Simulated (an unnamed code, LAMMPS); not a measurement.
# Relaxing amorphous Al2O3 at 3.05 g/cm^3 (90 atoms), part 2 of 4

How does amorphous Al2O3 at 3.05 g/cm^3 (90 atoms) relax, and what do bonds, charges and levels look like afterwards?

unnamed code; Kohn-Sham DFT, PBE, PAW (set soft_2), plane waves.

The cell: 36 Al and 54 O. The quench rate of 50 K/ps is many orders above laboratory rates. The starting topology of bonds comes from the classical model. Only the Γ point is sampled in the main run, in a cell whose shortest periodic width is 10 Å.

So far. Step 3 (Single point at the start): Neighbours are counted within 2.43 Å (O-Al).

**4. Relaxation**

The atoms are relaxed in the fixed cell, aiming at the force tolerance of the input.

input.yaml reads:

```yaml
crystal:
  lattice:
    - [9.9973, 0.0, 0.0]
    - [0.0, 9.9973, 0.0]
    - [0.0, 0.0, 9.9973]
  atoms:
    [... the 90 atom lines of step 3 ...]
kpoints:
  mp_grid: { grid: [1, 1, 1] }
hamiltonian:
  xc: pbe
scf:
  occupations: { method: fermi_dirac, width: 0.025 }
output:
  forces: true
relax:
  f_tol: 0.04
  max_steps: 250
```

Run with:

```sh
$ dft run input.yaml --threads 4 --pin off --max-ram 8192MiB --backend cpu --events-out ev --progress --plain --runs-dir out
```

Numbers of over 12 decimals in the logs are rounded to 6 here.

The log of the run:

```text
[...]
Crystal: 90 atoms, lattice volume = 999.190 Å³
Basis set: ecut = 420 eV, 19549 PW (Γ), exchange–correlation on 144×144×144 points (8 copies of the dense FFT grid, shifted against one another)
Bands: 306, of which v1, the nominal top of the filled ones, is band 216 counted from 1 (215 counted from 0)
Symmetry: 1 space group operations
[...]
k-points: 1
[...]
SCF iter   1: F=—  HF=-50114.834925 eV  |F-HF|=—  |Δ(HF+E_count)|=         —  Δρ=2.29e-3  dr2=7.31e-2  ethr=1.77e-3  ⟨swp⟩=6.0  Hψ=1370  notcnv=0  defer=39
[...]
SCF iter   6: F=-50114.834173 eV  HF=-50114.834170 eV  |F-HF|=3.32e-6  |Δ(HF+E_count)|=   6.16e-6  Δρ=2.58e-5  dr2=6.45e-6  ethr=9.26e-9  ⟨swp⟩=4.0  Hψ=869  notcnv=0
SCF 1 converged in 6 iterations: F = -50114.834173 eV  dr2 = 6.45e-6
[...]
relax step   1: F+E_penalty+E_count = -50114.83417335 eV  Δ(F+E_penalty+E_count) = +0.000e0 eV  max|allowed force component| = 1.508e0 eV/Å  Δτ_max = 0.0000 Å  (6 SCF iters, dr2 threshold 4.00e-5 eV, accepted)
[...]
relax step   2: F+E_penalty+E_count = -50115.62747151 eV  Δ(F+E_penalty+E_count) = -7.933e-1 eV  max|allowed force component| = 8.358e-1 eV/Å  Δτ_max = 0.0531 Å  (5 SCF iters, dr2 threshold 1.00e-4 eV, accepted)
[...]
relax step   3: F+E_penalty+E_count = -50116.21438098 eV  Δ(F+E_penalty+E_count) = -5.869e-1 eV  max|allowed force component| = 3.257e-1 eV/Å  Δτ_max = 0.0890 Å  (6 SCF iters, dr2 threshold 4.37e-5 eV, accepted)
relax step   4: F+E_penalty+E_count = -50116.46309151 eV  Δ(F+E_penalty+E_count) = -2.487e-1 eV  max|allowed force component| = 2.159e-1 eV/Å  Δτ_max = 0.2000 Å  (7 SCF iters, dr2 threshold 1.61e-5 eV, accepted)
relax step   5: F+E_penalty+E_count = -50116.50028846 eV  Δ(F+E_penalty+E_count) = -3.720e-2 eV  max|allowed force component| = 2.575e-2 eV/Å  Δτ_max = 0.0753 Å  (6 SCF iters, dr2 threshold 7.08e-6 eV, accepted)
[...]
relax step   6: F+E_penalty+E_count = -50116.50029003 eV  Δ(F+E_penalty+E_count) = -1.567e-6 eV  max|allowed force component| = 2.550e-2 eV/Å  Δτ_max = 0.0000 Å  (4 SCF iters, accepted)
SCF converged after 4 iterations
Free energy (F): -50116.500290 eV
[...]
Internal energy: -50116.500290 eV  (E = F + TS)
E sigma→0 (E₀):  -50116.500290 eV
Fermi energy:    6.935398 eV
[...]
--- Forces (eV/Å), atoms counted from 1 ---
  atom   1  Al    -0.00811989    -0.00646681     0.00169129
  atom   2  Al     0.01290390     0.00516149    -0.00301917
  atom   3  Al     0.00057279    -0.00109879    -0.01122577
  atom   4  Al     0.00314910     0.00308201     0.00393744
  atom   5  Al    -0.01480534     0.00137330    -0.00405416
  atom   6  Al    -0.01608467    -0.00185566    -0.00308701
  atom   7  Al    -0.00866025    -0.00821984     0.00006806
  atom   8  Al     0.00329579     0.01011630    -0.00639942
  atom   9  Al    -0.00328497     0.00242771    -0.00614691
  atom  10  Al     0.00732183     0.00177034    -0.00025563
  atom  11  Al    -0.00490725     0.00686598     0.01317377
  atom  12  Al    -0.00076868     0.00409423    -0.00305896
  atom  13  Al    -0.00835070    -0.00522170     0.00696945
  atom  14  Al    -0.00302489    -0.00420492     0.00081525
[...]
atom  89  O     -0.00428764     0.00185703     0.00616020
  atom  90  O      0.00313572    -0.00811181    -0.00800318
  max |Σ_I F_I| component: 1.40e-4 eV/Å
--- Relaxed structure (6 steps of the walk, 6 accepted, 0 SCFs on fresh bases) ---
  F+E_penalty+E_count = -50116.50029003 eV   max|allowed force component| = 2.550e-2 eV/Å
  atoms:
    - { symbol: Al, position: [0.942104, 0.500921, 0.519757] }
    - { symbol: Al, position: [0.372856, 0.647357, 0.561043] }
    - { symbol: Al, position: [0.475284, 0.492930, 0.073527] }
    - { symbol: Al, position: [0.170032, 0.177590, 0.350585] }
[...]
- { symbol: O, position: [0.090819, 0.135162, 0.189516] }
```

Elapsed: 37 s, on 4 threads of Arm Neoverse V1, shared host; peak memory 1.1 GiB.

Step by step:

| step | energy less that of the first step (eV) | largest force component (eV/Å) |
| --- | --- | --- |
| 1 | 0.0000 | 1.5080 |
| 2 | -0.7933 | 0.8358 |
| 3 | -1.3802 | 0.3257 |
| 4 | -1.6289 | 0.2159 |
| 5 | -1.6661 | 0.0257 |
| 6 | -1.6661 | 0.0255 |

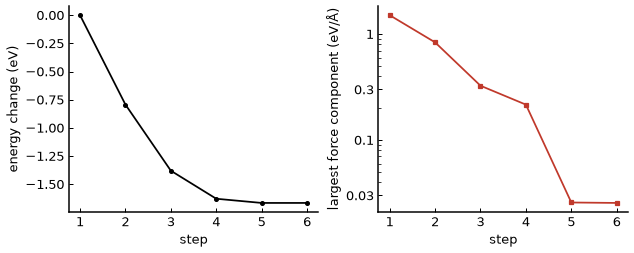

Energy and largest force along the relaxation.

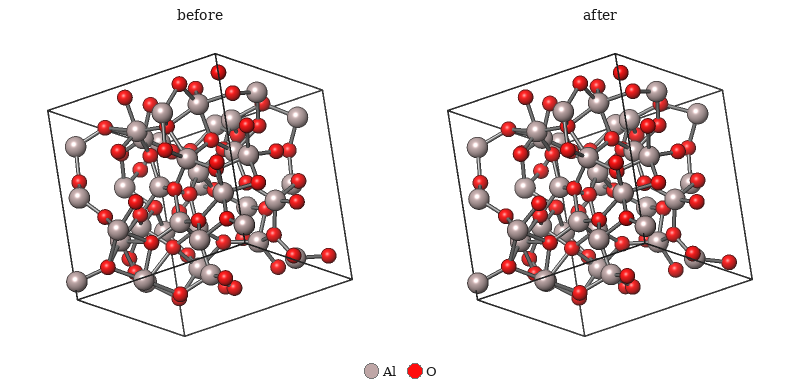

The structure before and after the relaxation, drawn at the same scale. Bonds to atoms that aren't drawn are left out.

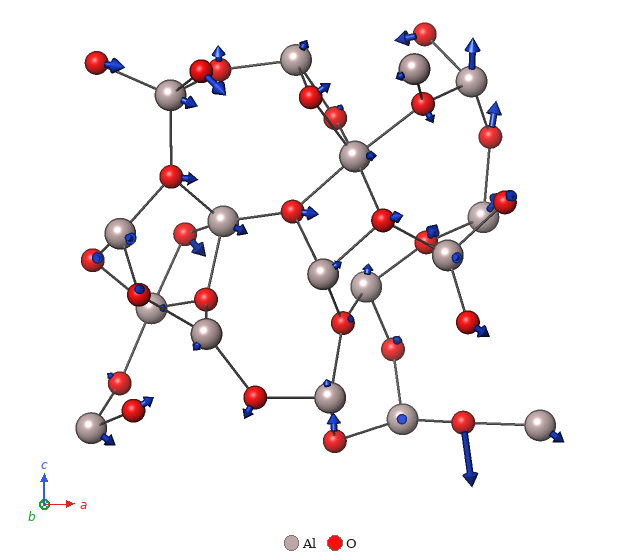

Displacements in the relaxation, exaggerated; the longest in the cell stands for 0.33 Å. Drawn is a slice 4 Å thick, seen along the normal of the ac plane.

The atoms that moved most (Å):

| atom | dx | dy | dz | length |
| --- | --- | --- | --- | --- |
| O41 | 0.048 | 0.063 | -0.320 | 0.330 |
| O78 | -0.049 | -0.197 | -0.064 | 0.213 |
| O44 | 0.004 | -0.102 | -0.160 | 0.190 |
| Al29 | 0.003 | -0.038 | 0.183 | 0.187 |
| O72 | 0.100 | -0.119 | -0.096 | 0.183 |
| O42 | -0.056 | 0.122 | -0.122 | 0.181 |
| O71 | 0.114 | -0.101 | -0.082 | 0.173 |
| Al30 | 0.085 | 0.120 | 0.088 | 0.171 |

The relaxation changed the energy by -18.5 meV/atom, and atoms moved by 0.10 Å r.m.s., 0.33 Å at most.

**5. Structure statistics after relaxation**

Bonds before and after, by the cutoffs listed below:

| pair | bonds before | bonds after | mean before (Å) | mean after (Å) | spread before (Å) | spread after (Å) |
| --- | --- | --- | --- | --- | --- | --- |
| O-Al | 160 | 162 | 1.834 | 1.842 | 0.117 | 0.090 |

Density 3.05 g/cm³, 11.10 Å³ an atom.

g(r), total and by pair (bins of 0.2 Å):

| r (Å) | total | O-O | O-Al | Al-Al |
| --- | --- | --- | --- | --- |
| 1.60 | 0.07 | 0.00 | 0.15 | 0.00 |
| 1.80 | 3.83 | 0.00 | 7.97 | 0.00 |
| 2.00 | 0.74 | 0.00 | 1.55 | 0.00 |
| 2.20 | 0.08 | 0.00 | 0.17 | 0.00 |
| 2.40 | 0.23 | 0.60 | 0.03 | 0.00 |
| 2.60 | 0.50 | 1.21 | 0.06 | 0.26 |
| 2.80 | 1.52 | 3.24 | 0.20 | 1.62 |
| 3.00 | 1.43 | 2.71 | 0.36 | 1.73 |
| 3.20 | 1.18 | 1.13 | 0.58 | 3.12 |
| 3.40 | 1.01 | 0.61 | 1.00 | 1.94 |
| 3.60 | 0.90 | 0.59 | 1.23 | 0.58 |
| 3.80 | 1.04 | 0.59 | 1.64 | 0.29 |
| 4.00 | 0.89 | 0.44 | 1.25 | 0.80 |
| 4.20 | 1.09 | 0.65 | 1.62 | 0.49 |
| 4.40 | 1.04 | 0.63 | 1.39 | 0.89 |
| 4.60 | 0.96 | 0.82 | 1.07 | 0.93 |
| 4.80 | 0.98 | 1.12 | 0.88 | 0.96 |

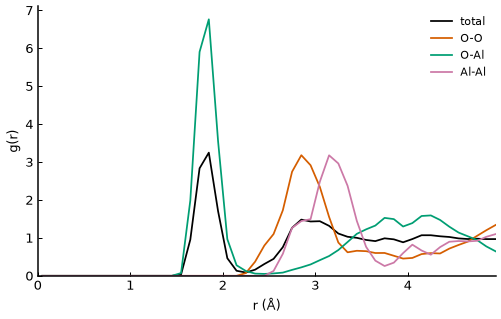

Pair distribution functions, lightly smoothed.

Bonds by pair of elements; cutoffs follow the first minimum of g(r), held within bounds set by covalent radii, and pairs that aren't listed don't count as bonded:

| pair A-B | cutoff (Å) | bonds | mean length (Å) | spread (Å) | shortest (Å) | B about A | A about B |
| --- | --- | --- | --- | --- | --- | --- | --- |
| O-Al | 2.38 | 162 | 1.84 | 0.09 | 1.69 | 3 | 4.5 |

How many atoms have how many bonded neighbours:

| element | mean | 2 | 3 | 4 | 5 | 6 |
| --- | --- | --- | --- | --- | --- | --- |
| Al | 4.5 | 0 | 0 | 21 | 12 | 3 |
| O | 3 | 6 | 42 | 6 | 0 | 0 |

Bond angles, per cent of each kind in bins of 5°:

| angle (°) | O-Al-O | Al-O-Al |
| --- | --- | --- |
| 65–70 | 0.3 | 0.0 |
| 70–75 | 0.3 | 0.0 |
| 75–80 | 6.5 | 1.2 |
| 80–85 | 6.2 | 1.8 |
| 85–90 | 7.2 | 1.8 |
| 90–95 | 7.2 | 7.1 |
| 95–100 | 8.2 | 10.7 |
| 100–105 | 14.1 | 6.6 |
| 105–110 | 12.4 | 4.2 |
| 110–115 | 12.7 | 4.8 |
| 115–120 | 6.9 | 12.5 |
| 120–125 | 4.1 | 14.3 |
| 125–130 | 2.1 | 11.3 |
| 130–135 | 1.4 | 13.7 |
| 135–140 | 2.1 | 4.2 |
| 140–145 | 1.4 | 4.8 |
| 145–150 | 0.3 | 1.2 |
| 150–155 | 0.3 | 0.0 |
| 155–160 | 1.7 | 0.0 |
| 160–165 | 0.7 | 0.0 |
| 165–170 | 0.7 | 0.0 |
| 170–175 | 2.1 | 0.0 |
| 175–180 | 1.0 | 0.0 |

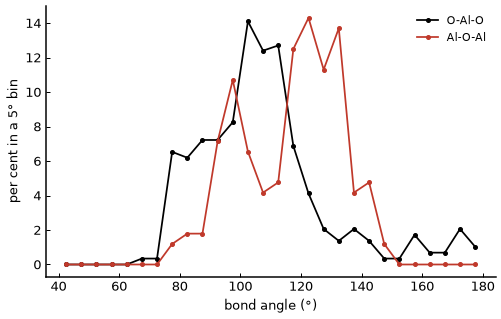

Distributions of the most common bond angles.

Bond angles (no mean is given where the spread exceeds 20°):

| angle | count | mean (°) | spread (°) |
| --- | --- | --- | --- |
| O-Al-O | 291 | - | - |
| Al-O-Al | 168 | 117 | 16.2 |

Oxygen atoms by the number of network formers (Si, P, Ge, B, Al, As, Ga) bound to them:

| network formers bound to O | O atoms | per cent |
| --- | --- | --- |
| 0 | 0 | 0 |
| 1 | 0 | 0 |
| 2 | 6 | 11.1 |
| 3 | 42 | 77.8 |
| 4 | 6 | 11.1 |

Network units: each former by its oxygen neighbours and how many of them bridge to another former:

| former | O neighbours | bridging O | atoms |
| --- | --- | --- | --- |
| Al | 4 | 4 | 21 |
| Al | 5 | 5 | 12 |
| Al | 6 | 6 | 3 |

Bond length by coordination (bonds to H left out):

| element | coordination | atoms | mean bond length (Å) |
| --- | --- | --- | --- |
| Al | 4 | 21 | 1.79 |
| Al | 5 | 12 | 1.88 |
| Al | 6 | 3 | 1.95 |
| O | 2 | 6 | 1.73 |
| O | 3 | 42 | 1.83 |
| O | 4 | 6 | 1.96 |

Rings of the network by King's shortest-path rule, up to 12 atoms, one path for each pair of neighbours; H, halogens, alkali and alkaline-earth atoms are left out, and the last column divides by all other atoms, bonded or not:

| ring size (atoms) | rings | per network atom |
| --- | --- | --- |
| 4 | 25 | 0.278 |
| 6 | 44 | 0.489 |
| 8 | 86 | 0.956 |
| 10 | 16 | 0.178 |

First main peaks of g(r), for some of the pairs, lie near 2.9 Å (O-O), 1.8 Å (O-Al) and 3.2 Å (Al-Al). Counting bonds as in the table, 58 % of Al atoms have 4 and 78 % of O atoms have 3 bonded neighbours. 11 % of the oxygens bridge two formers (Al) and 0 % are non-bridging; 78 % join three; 11 % join four. The commonest Al unit has 4 oxygens, 4 of them shared with other formers (21 of 36 atoms). Bonds at O atoms with 2 neighbours average 1.73 Å, against 1.96 Å at those with 4. Rings of 8 atoms are the most common (50 % of those counted); sizes run from 4 to 10.

(Part 2 of 4 ends here.)

[Logs are printed without paths, hosts, clocks, repeated set-up lines and the standing remarks that a program may print on its own settings, such as how far it seeks lower states.]

[Hosts, paths, dates, database ids (printed as entryN), source tags and the programs' standing remarks are cut or masked in the printed files.]
